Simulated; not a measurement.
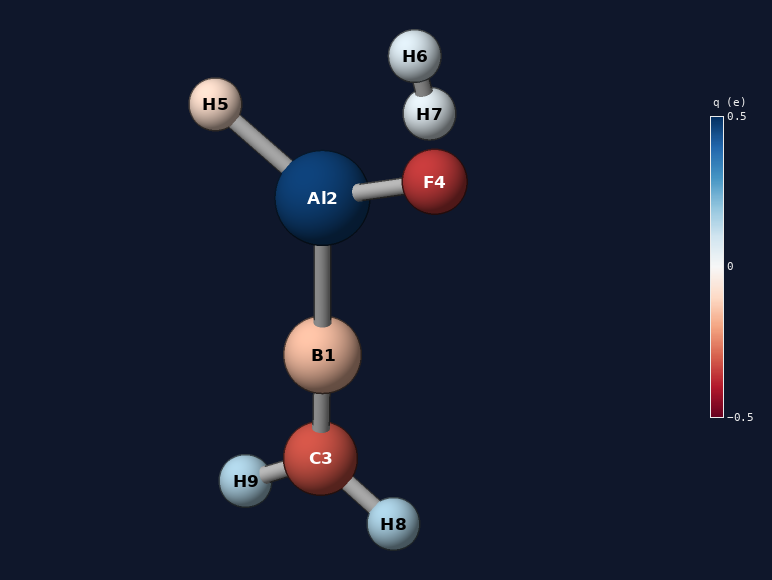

Atoms are coloured by their Mulliken charges. The computed structure is the end point of a PBE0-D4/def2-TZVP optimisation. No frequency run is at hand to confirm it as a minimum. Properties computed with RKS PBE0-D4/def2-TZVP.

Give the Mulliken charges atom by atom.

```csv
atom,value (e)
B1,−0.15
Al2,0.47
C3,−0.31
F4,−0.35
H5,−0.09
H6,0.07
H7,0.05
H8,0.16
H9,0.16
```

Mulliken values depend strongly on the basis set and can even reverse the polarity of a bond.

Timing: a run of the PBE0-D4/def2-TZVP calculation behind this (9 atoms in its input) needed 83 s of wall time on 2 threads of Arm Neoverse V2. The host was shared, so the time is rough. The program was a development build.
